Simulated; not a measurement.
# Mending a single-point calculation on PtSe

System: PtSe (2 atoms in the cell).
Method of the first run: DFT, PBE, all-electron LAPW, scalar-relativistic.

Text and figures count atoms from 1; the logs count them from 0 in places.

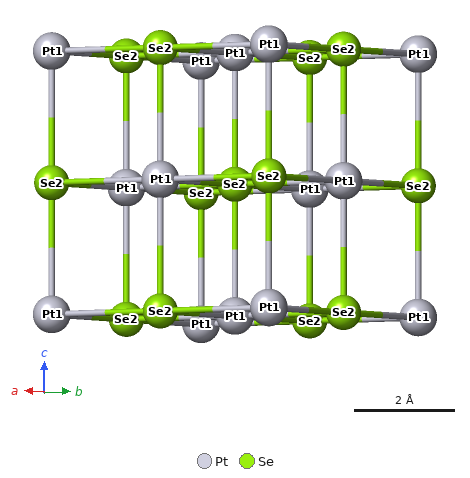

Figure 1. The input geometry (ball-and-stick view of the cell 4 times as large as that of the calculation, set on its symmetry axes, seen at an oblique angle; atoms are numbered from 1 in the order of the input).

## Input, the first run
```yaml
crystal:
  lattice:
    - [0.0, 2.6439660088, 2.6439660088]
    - [2.6439660088, 0.0, 2.6439660088]
    - [2.6439660088, 2.6439660088, 0.0]
  atoms:
    - { symbol: Pt, position: [0.0, 0.0, 0.0] }
    - { symbol: Se, position: [0.5, 0.5, 0.5] }
kpoints:
  mp_grid: { grid: [11, 11, 11] }
scf:
  occupations: { method: fermi_dirac, width: 0.03 }
hamiltonian:
  xc: pbe
  pseudopotentials:
    kind: all_electron
    lapw: { basis_error: 0.0005, muffin_tin_radii: { Se: 0.751, Pt: 0.751 } }
output:
  forces: true
  stress: true
  eigenvalues: true
```

Hardware: 1 thread of an Arm (aarch64) CPU, shared host.

## Output (the first run)
```
LAPW: plane waves up to 18.825 Å⁻¹, error target 5.0e-4 eV per atom; small_component_spin mean_spin; Se in spheres of 0.751 Å, 30 of its electrons in bands, Dirac shells []; Pt in spheres of 0.751 Å, 50 of its electrons in bands, Dirac shells [] (how accurate: hamiltonian.pseudopotentials.lapw.basis_error, Limitations)
Engine: dft, aarch64-unknown-linux-gnu
Pseudopotentials: kind: all_electron
Pseudopotential: Pt, LAPW, valence charge 50, lapw/all_electron/scalar/gaussian/Pt, Koelling and Harmon's equation, gaussian nucleus
Pseudopotential: Se, LAPW, valence charge 30, lapw/all_electron/scalar/gaussian/Se, Koelling and Harmon's equation, gaussian nucleus
Functional definition: PBE
  parameter kappa = 0.804
  parameter beta = 0.06672455060314922
  exchange = pbe_x(kappa = kappa, mu = beta*pi^2/3)
  correlation = pbe_c(beta = beta)
name one with --spill-dir DIR, on a local disk that has 215.7 MiB free on top of a fifth of its size, which is kept free (a 1 TiB disk: 205.02 GiB free)
with nothing else changed it takes a maximum of at least 2.07 GiB, with nothing to spare, and 2.27 GiB leaves up to a tenth: --max-ram 2.27GiB where that set the maximum, else more of the term that did, and with no share typed, where 2.27 GiB is over 0.88 of the host's memory or its container's limit, a share of 0.88 or more that holds the maximum too (--max-ram-frac F), where one does; The budget is ten elevenths of this run's memory maximum, which was set by `override`, `--max-ram`. Only more of that lifts it, as far as the next of its terms, where there is one: `probe`, the memory found free on the host or within its container's limit (plus what this process already holds); `hard-limit-fraction`, `--max-ram-frac`'s share of the host's memory or its container's limit, at most the whole. Or run on fewer --threads (every phase holds memory for each worker), or reduce the deck (k-points, bands, cutoff, basis.xc_grid; a resume cannot: its deck is fixed); --dry-run prints the memory plan (there is none under scf.eigensolver.kind: dense, nor of a phonons: deck that is refused for the q-mesh of its integrals; under relax.cell it leaves out what runs after the relaxation; the manual's page Python interface lists what else it leaves out, under The engine at run.memory_plan())
```

**What went wrong, and how is the input to be mended?**

The program refused the input: “memory limit exceeded: the `scf loop` phase needs 2.06 GiB against the run's memory maximum of 2.00 GiB; largest carriers: full-potential basis 1.26 GiB, unmodelled-tail allowance 0.28 GiB, wavefunctions 0.17 GiB, full-potential band sums 0.12 GiB, density mixer 0.07 GiB …”

A run of the same system that converges differs from this input as follows (lines with − go, lines with + come):
```diff
-    lapw: { basis_error: 0.0005, muffin_tin_radii: { Se: 0.751, Pt: 0.751 } }
+    lapw: { basis_error: 0.0005, muffin_tin_radii: { Se: 0.901, Pt: 0.901 } }
```

## Output, shortened to warnings, some set-up lines, iterations and results (the second run)
```
Basis set: ecut = 856.8358114685904 eV, 2085 PW (Γ), exchange–correlation at level 2
Symmetry: 48 space group operations
k-points: 56 of 1331
Initial density: superposition of atomic densities (chi_scale 0.1, normalization cell, long waves kept (reshape's long-wave potential 0.00 eV rms))
[...]
SCF iter   1: F=—  HF=-567083.174854 eV  |F-HF|=—  |Δ(HF+E_count)|=         —  Δρ=4.43e-2  dr2=6.60e-1  ethr=8.92e-4  ⟨swp⟩=2.0  Hψ=15653  notcnv=0
SCF iter   2: F=—  HF=-567083.027169 eV  |F-HF|=—  |Δ(HF+E_count)|=   1.48e-1  Δρ=1.45e-2  dr2=9.53e-2  ethr=8.92e-4  ⟨swp⟩=2.4  Hψ=7202  notcnv=0
SCF iter   3: F=—  HF=-567083.023715 eV  |F-HF|=—  |Δ(HF+E_count)|=   3.45e-3  Δρ=1.09e-3  dr2=3.71e-4  ethr=4.98e-7  ⟨swp⟩=2.0  Hψ=12502  notcnv=0
SCF iter   4: F=—  HF=-567083.014295 eV  |F-HF|=—  |Δ(HF+E_count)|=         —  Δρ=9.01e-4  dr2=3.26e-4  ethr=4.98e-7  ⟨swp⟩=3.0  Hψ=8259  notcnv=0
SCF iter   5: F=—  HF=-567083.013902 eV  |F-HF|=—  |Δ(HF+E_count)|=   3.94e-4  Δρ=2.24e-4  dr2=1.94e-5  ethr=4.40e-7  ⟨swp⟩=2.3  Hψ=6758  notcnv=0
SCF iter   6: F=—  HF=-567083.013894 eV  |F-HF|=—  |Δ(HF+E_count)|=   7.54e-6  Δρ=4.20e-5  dr2=3.83e-7  ethr=2.62e-8  ⟨swp⟩=2.9  Hψ=6826  notcnv=0
SCF iter   7: F=-567083.013894 eV  HF=-567083.013894 eV  |F-HF|=2.56e-9  |Δ(HF+E_count)|=   2.18e-7  Δρ=1.54e-5  dr2=6.19e-8  ethr=5.17e-10  ⟨swp⟩=3.0  Hψ=7198  notcnv=0
SCF 1 converged in 7 iterations: F = -567083.013894 eV  dr2 = 6.19e-8
SCF converged after 7 iterations
Free energy (F): -567083.013894 eV
Harris-Foulkes:  -567083.013894 eV  (|F-HF|=2.56e-9)
Internal energy: -567083.010797 eV  (E = F + TS)
E sigma→0 (E₀):  -567083.012345 eV
Entropy (-TS):   -0.003097 eV (-1.549 meV/atom)
Fermi energy:    18.145042 eV
--- Per-component energies (eV) ---
  E_band       = -9465.511376
  E_kinetic    = 636579.871226
  E_xc         = -12090.011487
  E_electrostatic = -1191572.870536  (all electrons and nuclei)
  E_smearing   = -0.003097  (= −TS)
  E_closure    = 0.000000  (closes the sum)
  E_atoms      = -567073.389838  (free atoms, spherical and without spin; not in F)
  Σ components = -567083.013894   (vs F -567083.013894, Δ=0.00e0)
  Basis errors (estimates in eV, not in F): energy 1.4e-4 per atom: plane waves 1.3e-4 (8.1e-5 summed), levels above the bands 7.8e-195, relativity 1.3e-7, radial functions 7.8e-6, core shells 3.7e-9; eigenvalues (radial functions only) 5.6e-6; not estimated: angular momenta, meshes, grids; target …
--- Forces (eV/Å), atoms counted from 1 ---
  atom   1  Pt     0.00000000    -0.00000000    -0.00000000
  atom   2  Se     0.00000000    -0.00000000    -0.00000000
  max |Σ_I F_I| component: 4.78e-30 eV/Å
--- Stress (GPa, compression-positive) ---
        0.011498      -0.000000      -0.000000
       -0.000000       0.011498      -0.000000
       -0.000000      -0.000000       0.011498
  P = ⅓ Tr σ = 0.0115 GPa (0.115 kbar)
```

## The two runs side by side

| quantity | the first run | the second run |
| --- | --- | --- |
| outcome | refused | converged |
| free energy per atom (eV) | – | −283541.5069 |
| pressure (GPa) | – | 0.01 |
| volume per atom (Å³) | – | 18.48 |
| largest force (eV/Å) | – | 0.000 |
| SCF iterations | – | 7 |
| irreducible k-points | – | 56 |
| plane waves at Γ | – | 2085 |

Notes on the second run: Spin–orbit coupling is left out, which matters for Pt.
